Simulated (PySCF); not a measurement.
**C4H6N2: density, localisation and related maps**

Input

```
{"job": {"kind": "sp", "xc": "PBE0", "basis": "ma-def2-TZVP", "d3": "d3bj", "grid": 2}, "charge": 0, "multiplicity": 1}
C     -1.667409    -0.124830    -0.113820
N     -0.241119     0.054007    -0.019255
C      0.712179    -0.933969    -0.049437
C      1.919040    -0.286396     0.079992
N      1.725020     1.061298     0.187873
C      0.427044     1.232205     0.125589
H     -2.155767     0.857119    -0.075061
H     -1.940178    -0.611488    -1.062034
H     -2.043986    -0.734175     0.721522
H      0.452490    -1.984417    -0.157880
H      2.914758    -0.727440     0.099286
H     -0.096973     2.187361     0.179101
```

Command:

```sh
OMP_NUM_THREADS=1 python redox_run.py task.json out
```

Geometry: PBE0-D3(BJ)/ma-def2-SVP.

Method: DFT single point, gas phase, functional PBE0 in PySCF.

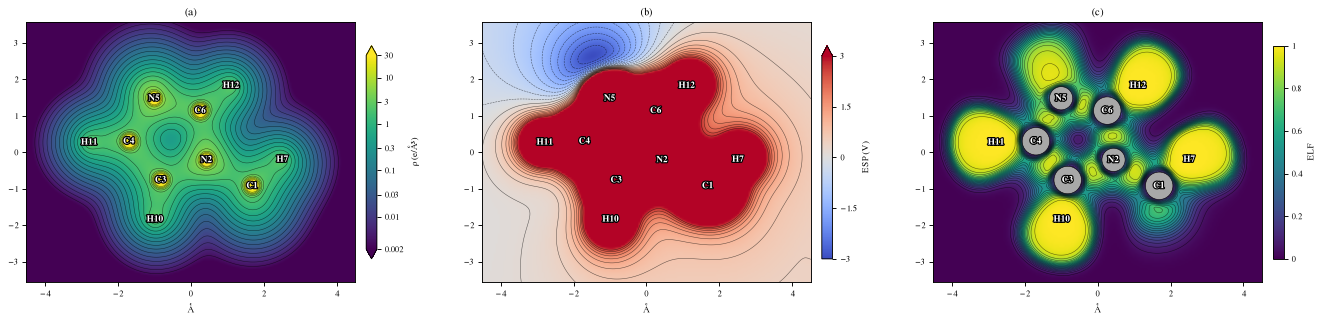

Figure 1. (a) electron density; (b) molecular electrostatic potential; (c) ELF on the plane of atoms N2, C6 and H12. Grey discs cover the atomic cores in the ELF map.

Q: Describe what can be read from this map.

A: The plane passes through C, N and H nuclei. C–N (1.31 Å): ρ at the midpoint is about 2.6 e/Å³; the ELF peaks at about 0.90 between the atoms: a covalent bond. C–C (1.38 Å): ρ is about 2.2 e/Å³ halfway; the ELF peaks at about 0.95 between the atoms; a covalent bond. C–H (1.09 Å): ρ is about 2 e/Å³ halfway; the ELF climbs to about 1 towards the hydrogen, as it does in any bond to H (an ordinary covalent bond to hydrogen). C–N (1.36 Å): ρ at the midpoint is about 2.4 e/Å³; the ELF peaks at about 0.90 between the atoms (localised, covalent bonding). C–N (1.44 Å): ρ is about 2 e/Å³ halfway; the ELF peaks at about 0.95 between the atoms; a covalent bond. The ELF also peaks beside N5, away from the bonds: lone-pair regions. In this plane, outside the dense part of the molecule, the potential is most negative (−3.0 V) near N5.

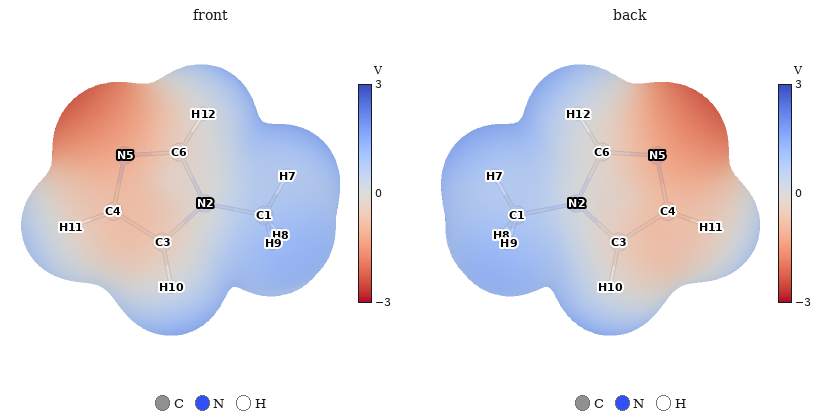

Figure 2. The molecular electrostatic potential painted on the density surface at 0.002 e/bohr³, seen from the front and from behind; red is negative and blue positive.

Q: Describe the electrostatic potential map.

A: The most negative region (about −2.2 V) lies over N5, the most positive (about +1.4 V) over H7. N5 is a likely acceptor of a hydrogen bond.

Q: What dipole moment does the calculation give?

A: Its dipole moment is 4.12 D.

Timing: the PySCF run behind this (12 atoms in its input) took 18 s (wall time) on one thread of Intel Xeon at 2.8 GHz, with a peak memory of 0.7 GiB. The host was shared with other jobs, which can slow a run.
